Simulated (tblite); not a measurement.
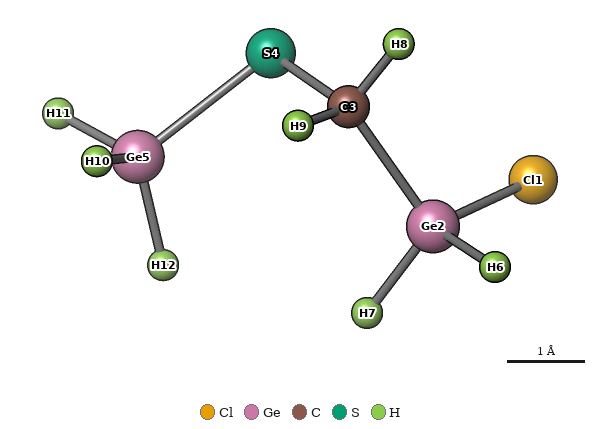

The input geometry (ball-and-stick view, seen at a tilt; atoms are numbered from 1 in the order of the input). Sticks mark near contacts. Bond lengths as drawn: Cl–Ge 2.08 Å, C–Ge 1.99 Å, C–H 1.09 Å, C–S 1.83 Å, Ge–H 1.49 to 1.52 Å and Ge–S 2.19 Å.

**Dissociation calculation of CH7ClGe2S**

The run: dissociation calculation of CH7ClGe2S, SMILES [Cl][GeH2][CH2][S][GeH3]. Method and program: GFN1-xTB, U-SCC, ddPCM solvent (tblite 0.8.0).

The geometry comes from this level: GFN2-xTB.

### Input file (script.py)
```python
"""GFN1-xTB bond snapping energies"""
import json
import numpy as np
from tblite.interface import Calculator
from rdkit import Chem

mol = Chem.MolFromMolFile("molecule.sdf", removeHs=False, sanitize=False)
symbols = [a.GetSymbol() for a in mol.GetAtoms()]
numbers = np.array([a.GetAtomicNum() for a in mol.GetAtoms()])
positions = mol.GetConformer().GetPositions() / 0.5291772

def run(atoms, charge, uhf):
    calc = Calculator("GFN1-xTB", numbers[atoms], positions[atoms], charge=charge, uhf=uhf)
    calc.set("verbosity", 0)
    calc.add("spin-polarization", 1.0)
    calc.add("ddX-solvation", 8.93, "pcm")
    return calc.singlepoint()

res = run(list(range(len(numbers))), 0, 0)
a, b = [0, 1, 2, 3, 4, 5, 6, 7, 8, 9, 10], [11]  # atoms on either side of the bond
channels = [[0, 1, 0, 1], [1, 0, -1, 0]]  # charge and unpaired electrons of a, then of b
print(f"whole molecule: E = {res.get('energy'):.8f} Eh")
print("fragment a:", " ".join(symbols[i] for i in a), "  fragment b:", " ".join(symbols[i] for i in b))
de = []
for qa, na, qb, nb in channels:
    ea, eb = run(a, qa, na).get("energy"), run(b, qb, nb).get("energy")
    de.append(float(ea + eb - res.get("energy")))
    print(f"a({qa:+d}, {na}) + b({qb:+d}, {nb}): E(a) = {ea:.6f}, E(b) = {eb:.6f} Eh, snapping energy {de[-1] * 627.5095:.3f} kcal/mol")
out = {k: np.asarray(res.get(k)).tolist() for k in ("energy", "gradient", "charges", "dipole", "orbital-energies", "orbital-occupations")}
out.update(symbols=symbols, positions=(positions * 0.529177210903).tolist(), snap=de)
json.dump(out, open("results.json", "w"))
```

### File molecule.sdf
```

     RDKit          3D

 12 11  0  0  0  0  0  0  0  0999 V2000
   -3.0894    0.8092    0.9453 Cl  0  0  0  0  0  0  0  0  0  0  0  0
   -1.0361    1.1188    1.1241 Ge  0  0  0  0  0  4  0  0  0  0  0  0
   -0.1097   -0.6384    1.0511 C   0  0  0  0  0  0  0  0  0  0  0  0
   -0.4064   -1.5348   -0.5223 S   0  0  0  0  0  0  0  0  0  0  0  0
    1.1097   -0.5939   -1.7975 Ge  0  0  0  0  0  4  0  0  0  0  0  0
   -0.7495    1.8073    2.4438 H   0  0  0  0  0  0  0  0  0  0  0  0
   -0.5948    2.0327    0.0029 H   0  0  0  0  0  0  0  0  0  0  0  0
   -0.5049   -1.2925    1.8288 H   0  0  0  0  0  0  0  0  0  0  0  0
    0.9639   -0.5409    1.2037 H   0  0  0  0  0  0  0  0  0  0  0  0
    2.4478   -0.6544   -1.1097 H   0  0  0  0  0  0  0  0  0  0  0  0
    1.1521   -1.3667   -3.0752 H   0  0  0  0  0  0  0  0  0  0  0  0
    0.8172    0.8534   -2.0949 H   0  0  0  0  0  0  0  0  0  0  0  0
  2  1  1  0
  3  2  1  0
  4  3  1  0
  5  4  1  0
  6  2  1  0
  7  2  1  0
  8  3  1  0
  9  3  1  0
 10  5  1  0
 11  5  1  0
 12  5  1  0
M  END
$$$$
```

Hardware: 1 thread of Intel Xeon @ 2.50GHz (Skylake/Cascade Lake), 189 GiB of memory available, shared host.

Launch command:
```bash
python script.py
```

### Output
```
whole molecule: E = -17.25285968 Eh
fragment a: Cl Ge C S Ge H H H H H H   fragment b: H
a(+0, 1) + b(+0, 1): E(a) = -16.665743, E(b) = -0.437242 Eh, snapping energy 94.048 kcal/mol
a(+1, 0) + b(-1, 0): E(a) = -16.281587, E(b) = -0.748547 Eh, snapping energy 139.762 kcal/mol
```

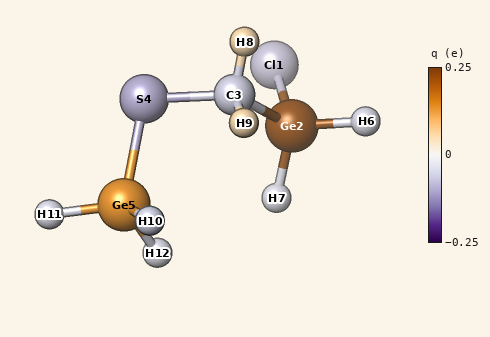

Mulliken charges, as the colour of each atom (ball-and-stick view, seen at a tilt; atoms are numbered from 1 in the order of the input). By element: Cl −0.08, Ge +0.14 to +0.24, C −0.06, S −0.10 and H −0.05 to +0.05 e.

### Summary

| quantity | value |
| --- | --- |
| outcome | converged |
| total energy | −17.252860 hartree |
| basis functions | 54 |
| largest force | 1.256 eV/Å |
| HOMO | −11.40 eV |
| LUMO | −6.58 eV |
| dipole moment | 2.51 D |
| wall time | 4.9 s |
| peak memory | 0.07 GiB |
